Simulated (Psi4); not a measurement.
C₂F₃N: energy and gradient calculation

- system: C₂F₃N, SMILES N#CC(F)(F)F
- method: HF/STO-3G, RHF (Psi4 1.11)

The geometry comes from this level: PBE0-D4/def2-TZVP.

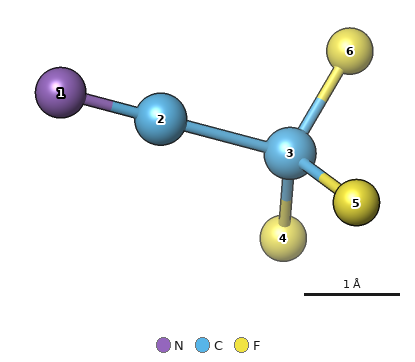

The structure as given in the input (ball-and-stick view, seen at a tilt; atoms are numbered from 1 in the order of the input). Bond lengths as drawn: C–C 1.48 Å, C–F 1.33 Å and C–N 1.15 Å.

Input (job.py):
```python
import psi4

psi4.set_memory(1600000000)
psi4.set_num_threads(1)
psi4.set_output_file('c2f3n.out', False)

molecule = psi4.geometry("""
N      1.022100    -1.705100     0.893500
C      0.486200    -0.810600     0.417800
C     -0.206400     0.345600    -0.197200
F     -1.316000    -0.055800    -0.802300
F      0.581500     0.927000    -1.091500
F     -0.525200     1.234800     0.733600
symmetry c1
""")

psi4.set_options(dict(basis='STO-3G', puream=True, e_convergence=1e-09, d_convergence=1e-08, scf_type='pk'))

E, wfn = psi4.gradient('scf', return_wfn=True)
psi4.oeprop(wfn, 'LOWDIN_CHARGES', 'WIBERG_LOWDIN_INDICES', 'MULLIKEN_CHARGES')
print('gradient / Eh bohr^-1')
print(E.np.round(6))
print(f'energy = {wfn.energy():.10f} Eh')
```

Machine: 1 thread of Intel Xeon @ 2.50GHz (Skylake/Cascade Lake), 189 GiB of memory available, shared host.

Run as:
```bash
python job.py
```

Output:
```
Psi4 1.11 release

gradient() will perform analytic gradient computation.

   => Loading Basis Set <=

    Name: STO-3G
    Role: ORBITAL
    Keyword: BASIS

         ---------------------------------------------------------
                                   SCF
                              RHF Reference
                        1 Threads,   1525 MiB Core
         ---------------------------------------------------------

  ==> Geometry <==

    Molecular point group: c1
    Full point group: C1

    Geometry (in Angstrom), charge = 0, multiplicity = 1:

       Center              X                  Y                   Z               Mass
    ------------   -----------------  -----------------  -----------------  -----------------
         N            1.088018522882    -1.816196697622     0.965953948360    14.003074004430
         C            0.552118522882    -0.921696697622     0.490253948360    12.000000000000
         C           -0.140481477118     0.234503302378    -0.124746051640    12.000000000000
         F           -1.250081477118    -0.166896697622    -0.729846051640    18.998403162730
         F            0.647418522882     0.815903302378    -1.019046051640    18.998403162730
         F           -0.459281477118     1.123703302378     0.806053948360    18.998403162730

  Running in c1 symmetry.

  Rotational constants: A =      0.19081  B =      0.09887  C =      0.09887 [cm^-1]
  Rotational constants: A =   5720.44520  B =   2964.19678  C =   2964.08746 [MHz]
  Nuclear repulsion =  232.270648827243065

  Charge       = 0
  Multiplicity = 1
  Electrons    = 46
  Nalpha       = 23
  Nbeta        = 23

  ==> Algorithm <==

  SCF Algorithm Type is PK.
  DIIS enabled.
  MOM disabled.
  Fractional occupation disabled.
  Guess Type is SAD.
  Energy threshold   = 1.00e-09
  Density threshold  = 1.00e-08
  Integral threshold = 1.00e-12

  ==> Primary Basis <==

  Basis Set: STO-3G
    Blend: STO-3G
    Number of shells: 18
    Number of basis functions: 30
    Number of Cartesian functions: 30
    Spherical Harmonics?: true
    Max angular momentum: 1

  ==> Integral Setup <==

  Using in-core PK algorithm.
   Calculation information:
      Number of atoms:                   6
      Number of AO shells:              18
      Number of primitives:             54
      Number of atomic orbitals:        30
      Number of basis functions:        30

      Integral cutoff                 1.00e-12
      Number of threads:                 1

  Performing in-core PK
  Using 216690 doubles for integral storage.
  We computed 12790 shell quartets total.
  Whereas there are 14706 unique shell quartets.

  ==> DiskJK: Disk-Based J/K Matrices <==

    J tasked:                  Yes
    K tasked:                  Yes
    wK tasked:                  No
    Memory [MiB]:             1144
    Schwarz Cutoff:          1E-12

  Minimum eigenvalue in the overlap matrix is 1.4908719956E-01.
  Reciprocal condition number of the overlap matrix is 7.5166191461E-02.
    Using symmetric orthogonalization.

  ==> Pre-Iterations <==

  SCF Guess: Superposition of Atomic Densities via on-the-fly atomic UHF (no occupation information).

   -------------------------
    Irrep   Nso     Nmo
   -------------------------
     A         30      30
   -------------------------
    Total      30      30
   -------------------------

  ==> Iterations <==

                        Total Energy        Delta E     RMS |[F,P]|

   @RHF iter SAD:  -420.11548285835761   -4.20115e+02   0.00000e+00
   @RHF iter   1:  -422.31646646830052   -2.20098e+00   2.33812e-02 DIIS/ADIIS
   @RHF iter   2:  -422.49167293868345   -1.75206e-01   1.68364e-02 DIIS/ADIIS
   @RHF iter   3:  -422.61892607612333   -1.27253e-01   3.59940e-03 DIIS/ADIIS
   @RHF iter   4:  -422.62564706207627   -6.72099e-03   6.64536e-04 DIIS/ADIIS
   @RHF iter   5:  -422.62613002587420   -4.82964e-04   6.69314e-05 DIIS
   @RHF iter   6:  -422.62613482748657   -4.80161e-06   8.24859e-06 DIIS
   @RHF iter   7:  -422.62613489286451   -6.53779e-08   1.06614e-06 DIIS
   @RHF iter   8:  -422.62613489397364   -1.10913e-09   2.99876e-07 DIIS
   @RHF iter   9:  -422.62613489405970   -8.60609e-11   3.96526e-08 DIIS
   @RHF iter  10:  -422.62613489406135   -1.64846e-12   5.47126e-09 DIIS
  Energy and wave function converged.

  ==> Post-Iterations <==

    Orbital Energies [Eh]
    ---------------------

    Doubly Occupied:

       1A    -26.021746     2A    -26.021513     3A    -26.021491
       4A    -15.415915     5A    -11.362748     6A    -11.102234
       7A     -1.667322     8A     -1.558948     9A     -1.558924
      10A     -1.212590    11A     -0.948426    12A     -0.782242
      13A     -0.719145    14A     -0.719139    15A     -0.563466
      16A     -0.563459    17A     -0.543992    18A     -0.524116
      19A     -0.508963    20A     -0.508954    21A     -0.472158
      22A     -0.461541    23A     -0.461538

    Virtual:

      24A      0.300622    25A      0.300625    26A      0.506635
      27A      0.623837    28A      0.623873    29A      0.627642
      30A      1.296537

    Final Occupation by Irrep:
              A
    DOCC [    23 ]
    NA   [    23 ]
    NB   [    23 ]

  @RHF Final Energy:  -422.62613489406135

   => Energetics <=

    Nuclear Repulsion Energy =            232.2706488272430647
    One-Electron Energy =               -1050.3524318657291587
    Two-Electron Energy =                 395.4556481444246856
    Total Energy =                       -422.6261348940613516

Computation Completed

Properties will be evaluated at   0.000000,   0.000000,   0.000000 [a0]

Properties computed using the SCF density matrix

 Multipole Moments:

 ------------------------------------------------------------------------------------
     Multipole            Electronic (a.u.)      Nuclear  (a.u.)        Total (a.u.)
 ------------------------------------------------------------------------------------

 L = 1.  Multiply by 2.5417464519 to convert [e a0] to [Debye]
 Dipole X            :         -1.2578045            0.9986296           -0.2591748
 Dipole Y            :          2.0996381           -1.6670183            0.4326198
 Dipole Z            :         -1.1167736            0.8866248           -0.2301488
 Magnitude           :                                                    0.5543464

 ------------------------------------------------------------------------------------

	total time  =          2 seconds =       0.03 minutes

         ------------------------------------------------------------
                                   SCF GRAD
         ------------------------------------------------------------

  ==> Geometry <==

    Molecular point group: c1
    Full point group: C1

    Geometry (in Angstrom), charge = 0, multiplicity = 1:

       Center              X                  Y                   Z               Mass
    ------------   -----------------  -----------------  -----------------  -----------------
         N            1.088018522882    -1.816196697622     0.965953948360    14.003074004430
         C            0.552118522882    -0.921696697622     0.490253948360    12.000000000000
         C           -0.140481477118     0.234503302378    -0.124746051640    12.000000000000
         F           -1.250081477118    -0.166896697622    -0.729846051640    18.998403162730
         F            0.647418522882     0.815903302378    -1.019046051640    18.998403162730
         F           -0.459281477118     1.123703302378     0.806053948360    18.998403162730

  Nuclear repulsion =  232.270648827243065

  ==> Basis Set <==

  Basis Set: STO-3G
    Blend: STO-3G
    Number of shells: 18
    Number of basis functions: 30
    Number of Cartesian functions: 30
    Spherical Harmonics?: true
    Max angular momentum: 1

  ==> DirectJKGrad: Integral-Direct SCF Gradients <==

    Gradient:                    1
    J tasked:                  Yes
    K tasked:                  Yes
    wK tasked:                  No
    Integrals threads:           1
    Schwarz Cutoff:          1E-12

  -Total Gradient:
     Atom            X                  Y                   Z
    ------   -----------------  -----------------  -----------------
       1       -0.014364710745     0.023981103306    -0.012757861094
       2       -0.008589221678     0.014330977903    -0.007613022919
       3       -0.007315606324     0.012146904014    -0.006544461480
       4        0.052797506193     0.019274502369     0.028769453674
       5       -0.037601731844    -0.027552970894     0.042502452882
       6        0.015073764397    -0.042180516698    -0.044356561064

	total time  =          0 seconds =       0.00 minutes

Properties will be evaluated at   0.000000,   0.000000,   0.000000 [a0]
OEProp: No title given, name of density matrix used for the following properties is 'SCF density'
  Mulliken Charges: (a.u.)
   Center  Symbol    Alpha    Beta     Spin     Total
       1     N     3.56776  3.56776  0.00000 -0.13552
       2     C     2.97900  2.97900  0.00000  0.04201
       3     C     2.74867  2.74867  0.00000  0.50265
       4     F     4.56819  4.56819  0.00000 -0.13638
       5     F     4.56819  4.56819  0.00000 -0.13638
       6     F     4.56819  4.56819  0.00000 -0.13638

   Total alpha = 23.00000, Total beta = 23.00000, Total charge =  0.00000

  Lowdin Charges: (a.u.)
   Center  Symbol    Alpha    Beta     Spin     Total
       1     N     3.53430  3.53430  0.00000 -0.06861
       2     C     3.01652  3.01652  0.00000 -0.03303
       3     C     2.80198  2.80198  0.00000  0.39605
       4     F     4.54906  4.54906  0.00000 -0.09813
       5     F     4.54906  4.54906  0.00000 -0.09813
       6     F     4.54907  4.54907  0.00000 -0.09815

  Total alpha = 23.00000, Total beta = 23.00000, Total charge =  0.00000

  Wiberg Bond Indices using Orthogonal Lowdin Orbitals:

  Irrep: 1 Size: 6 x 6

                 1                   2                   3                   4                   5

    1     0.00000000000000     2.95244691766224     0.01150263489008     0.01687478846973     0.01687686342094
    2     2.95244691766224     0.00000000000000     0.94978435545254     0.02759266156099     0.02759030184260
    3     0.01150263489008     0.94978435545254     0.00000000000000     0.99151238629601     0.99149067915384
    4     0.01687478846973     0.02759266156099     0.99151238629601     0.00000000000000     0.06340025566406
    5     0.01687686342094     0.02759030184260     0.99149067915384     0.06340025566406     0.00000000000000
    6     0.01687629126227     0.02758555080091     0.99145642154096     0.06339638959970     0.06339758250462

                 6

    1     0.01687629126227
    2     0.02758555080091
    3     0.99145642154096
    4     0.06339638959970
    5     0.06339758250462
    6     0.00000000000000

  Atomic Valences:

 #  #
 Irrep: 1
      1:    3.014577495705265
      2:    3.984999787319284
      3:    3.935746477333436
      4:    1.162776481590497
      5:    1.162755682586062
      6:    1.162712235708461
```

Standard output:
```
gradient / Eh bohr^-1
[[-0.014365  0.023981 -0.012758]
 [-0.008589  0.014331 -0.007613]
 [-0.007316  0.012147 -0.006544]
 [ 0.052798  0.019275  0.028769]
 [-0.037602 -0.027553  0.042502]
 [ 0.015074 -0.042181 -0.044357]]
energy = -422.6261348941 Eh
```

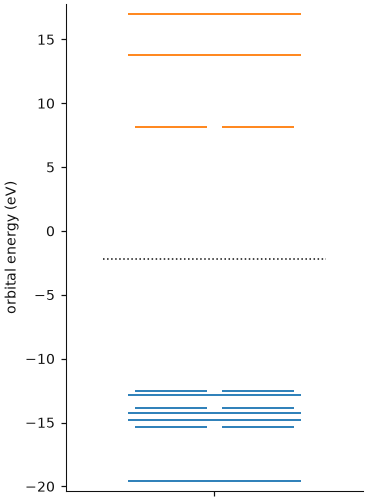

Orbital energies near the frontier; the dotted line parts filled from empty levels, and levels within 0.02 eV of each other stand side by side. Highest filled −12.56 eV, lowest empty 8.18 eV, 20.74 eV apart.

Key numbers:

- outcome: converged
- total energy: −422.626135 hartree
- basis functions: 30
- largest force: 3.247 eV/Å
- HOMO: −12.56 eV
- LUMO: 8.18 eV
- dipole moment: 1.41 D
- wall time: 6.3 s
- peak memory: 0.18 GiB
